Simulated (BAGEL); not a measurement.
# SiH2SeF (SMILES F[SiH][SeH]): UHF/cc-pVDZ (density fitting with qzvpp-jkfit)

What is the vertical ionisation energy of SiH2SeF at UHF/cc-pVDZ (density fitting with qzvpp-jkfit)? 

The calculation is run with BAGEL 1.2.2.

**1. The system as given**

SiH2SeF has 5 atoms, charge 0, and is taken as a doublet. As SMILES, `F[SiH][SeH]`. The coordinates come from a PBE0-D4/def2-TZVP relaxation. This is one conformer, not always the lowest.

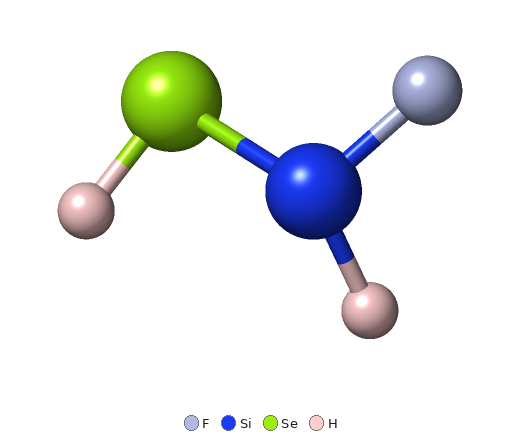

The structure, seen from a chosen angle (fluorine light blue, silicon blue, selenium green, hydrogen pink).

**2. A single-point energy at UHF/cc-pVDZ (density fitting with qzvpp-jkfit)**

The input, calc.json:

```json
{ "bagel": [

{
  "title": "molecule",
  "basis": "cc-pvdz.json",
  "df_basis": "qzvpp-jkfit",
  "angstrom": true,
  "geometry": [
    { "atom": "F", "xyz": [   -0.580700,   -1.422800,    1.312100 ] },
    { "atom": "Si", "xyz": [   -0.677900,   -0.218300,    0.258300 ] },
    { "atom": "Se", "xyz": [    1.408800,    0.693300,    0.205500 ] },
    { "atom": "H", "xyz": [   -1.053400,   -0.829000,   -1.056400 ] },
    { "atom": "H", "xyz": [    0.953100,    1.703200,   -0.760900 ] }
  ]
},
{
  "title": "uhf",
  "nopen": 1
},
{
  "title": "print",
  "file": "orbitals.molden",
  "orbitals": true
}

]}
```

The basis set cc-pVDZ is read from a file made from the Basis Set Exchange's data (not shown).

On the command line:

```bash
BAGEL_NUM_THREADS=1 BAGEL calc.json > calc.out
```

Log:

```text
* using 1 threads per process

  ===============================================================
  ===============================================================

  *** Geometry ***

  { "atom" : "F", "xyz" : [     -1.097364,     -2.688702,      2.479510 ] },
  { "atom" : "Si", "xyz" : [     -1.281045,     -0.412527,      0.488116 ] },
  { "atom" : "Se", "xyz" : [      2.662246,      1.310147,      0.388339 ] },
  { "atom" : "H", "xyz" : [     -1.990638,     -1.566583,     -1.996307 ] },
  { "atom" : "H", "xyz" : [      1.801098,      3.218582,     -1.437893 ] },

  Number of auxiliary basis functions:      507

  Since a DF basis is specified, we compute 2- and 3-index integrals:
    o Being stored without compression. Storage requirement is 0.019 GB

  Number of basis functions:       69
  Number of electrons      :       59

    * METHOD: MOLECULE                             0.24

  *** Open-shell HF ***

  === Nuclear Repulsion ===
   233.1311747803

      * DIIS with orbital gradients will be used.

  === UHF iteration (cc-pvdz.json) ===
      0      -2789.22193145          0.02736200           0.13
      1      -2789.32714704          0.01871573           0.13
      2      -2789.36437011          0.01110207           0.13
      3      -2789.38596257          0.00138121           0.13
      4      -2789.38724135          0.00056785           0.13
      5      -2789.38750134          0.00025092           0.13
      6      -2789.38759830          0.00007538           0.13
      7      -2789.38761295          0.00002667           0.13
      8      -2789.38761589          0.00001178           0.13
      9      -2789.38761656          0.00000543           0.13
     10      -2789.38761670          0.00000258           0.13
     11      -2789.38761672          0.00000128           0.13
     12      -2789.38761672          0.00000048           0.13
     13      -2789.38761672          0.00000022           0.13
     14      -2789.38761672          0.00000011           0.13
     15      -2789.38761672          0.00000006           0.13
     16      -2789.38761672          0.00000003           0.13
     17      -2789.38761672          0.00000002           0.13
     18      -2789.38761672          0.00000001           0.13
     19      -2789.38761672          0.00000000           0.13
    * SCF iteration converged.

    * S^2 (UHF) is 0.7570

    * Permanent dipole moment:
           (    0.392758,    -0.567818,     0.543004) a.u.

    * METHOD: UHF                                  2.80

    * METHOD: PRINT                                0.01

  ===============================================================
```

Wall time 3.3 s (1 thread of Arm Neoverse V1, shared host); peak memory 0.11 GiB.

**3. The singlet cation**

The input, calc.json:

```json
{ "bagel" : [

{
  "title" : "molecule",
  "basis" : "cc-pvdz.json",
  "df_basis" : "qzvpp-jkfit",
  "angstrom" : true,
  "geometry" : [
    { "atom" : "F", "xyz" : [      -0.580700,      -1.422800,       1.312100 ] },
    { "atom" : "Si", "xyz" : [      -0.677900,      -0.218300,       0.258300 ] },
    { "atom" : "Se", "xyz" : [       1.408800,       0.693300,       0.205500 ] },
    { "atom" : "H", "xyz" : [      -1.053400,      -0.829000,      -1.056400 ] },
    { "atom" : "H", "xyz" : [       0.953100,       1.703200,      -0.760900 ] }
  ]
},

{ "title" : "hf", "charge" : 1 },

{ "title" : "print", "file" : "orbitals.molden", "orbitals" : true }

]}
```

The basis set cc-pVDZ is read from a file made from the Basis Set Exchange's data (not shown).

On the command line:

```bash
BAGEL_NUM_THREADS=1 BAGEL calc.json > calc.out
```

Log:

```text
* using 1 threads per process

  ===============================================================
  ===============================================================

  *** Geometry ***

  { "atom" : "F", "xyz" : [     -1.097364,     -2.688702,      2.479510 ] },
  { "atom" : "Si", "xyz" : [     -1.281045,     -0.412527,      0.488116 ] },
  { "atom" : "Se", "xyz" : [      2.662246,      1.310147,      0.388339 ] },
  { "atom" : "H", "xyz" : [     -1.990638,     -1.566583,     -1.996307 ] },
  { "atom" : "H", "xyz" : [      1.801098,      3.218582,     -1.437893 ] },

  Number of auxiliary basis functions:      507

  Since a DF basis is specified, we compute 2- and 3-index integrals:
    o Being stored without compression. Storage requirement is 0.019 GB

  Number of basis functions:       69
  Number of electrons      :       59

    * METHOD: MOLECULE                             0.25

  *** RHF ***

  === Nuclear Repulsion ===
   233.1311747803

      * DIIS with orbital gradients will be used.

  === RHF iteration (cc-pvdz.json) ===
      0      -2788.91630813          0.01485261           0.07
      1      -2789.01106622          0.01079991           0.06
      2      -2789.07606733          0.00131818           0.06
      3      -2789.07786362          0.00044347           0.06
      4      -2789.07807579          0.00017702           0.06
      5      -2789.07813344          0.00009089           0.06
      6      -2789.07815351          0.00004601           0.06
      7      -2789.07816095          0.00001596           0.06
      8      -2789.07816169          0.00000536           0.06
      9      -2789.07816175          0.00000224           0.06
     10      -2789.07816176          0.00000098           0.06
     11      -2789.07816176          0.00000035           0.06
     12      -2789.07816176          0.00000013           0.07
     13      -2789.07816176          0.00000007           0.06
     14      -2789.07816176          0.00000003           0.06
     15      -2789.07816176          0.00000002           0.06
     16      -2789.07816176          0.00000001           0.06
    * SCF iteration converged.

    * Permanent dipole moment:
           (    1.647656,    -0.686179,     0.939451) a.u.

    * METHOD: HF                                   1.27

    * METHOD: PRINT                                0.01

  ===============================================================
```

Wall time 1.6 s (1 thread of Arm Neoverse V1, shared host); peak memory 0.11 GiB.

**4. What came out**

At UHF/cc-pVDZ (density fitting with qzvpp-jkfit):

| quantity | value |
| --- | --- |
| doublet SiH2SeF: total energy | -2789.38762 Eh |
| doublet SiH2SeF: dipole moment | 2.23 D |
| doublet SiH2SeF: ⟨S²⟩ | 0.757 |
| singlet cation: total energy | -2789.07816 Eh |
| singlet cation: HOMO energy | -16.22 eV |
| singlet cation: LUMO energy | -7.50 eV |
| singlet cation: HOMO–LUMO gap | 8.72 eV |
| vertical ionisation energy (to the singlet cation) | 8.421 eV |

Removing an electron at fixed nuclei costs 8.42 eV (812 kJ/mol). Only the singlet of the ionised species was computed; a triplet could lie lower.
